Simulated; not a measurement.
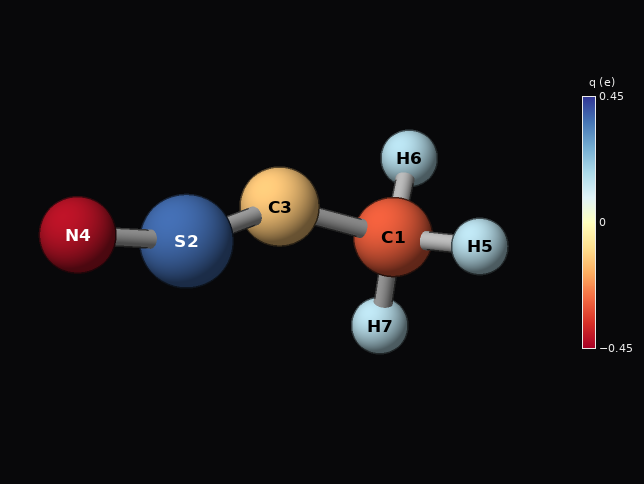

Atoms are coloured by their Mulliken charges. The computed structure is the end point of a PBE0-D4/def2-TZVP optimisation. No frequency run is at hand to confirm it as a minimum. Properties computed with RKS PBE0-D4/def2-TZVP.

List the Mulliken charges.

```csv
atom,value (e)
C1,−0.29
S2,0.37
C3,−0.13
N4,−0.41
H5,0.15
H6,0.16
H7,0.15
```

Mulliken values depend strongly on the basis set and can even reverse the polarity of a bond.

Run time: the PBE0-D4/def2-TZVP run behind this (7 atoms in its input) took 29 s of wall time on 2 threads of Arm Neoverse V2. The host was shared, and the program was a development build.
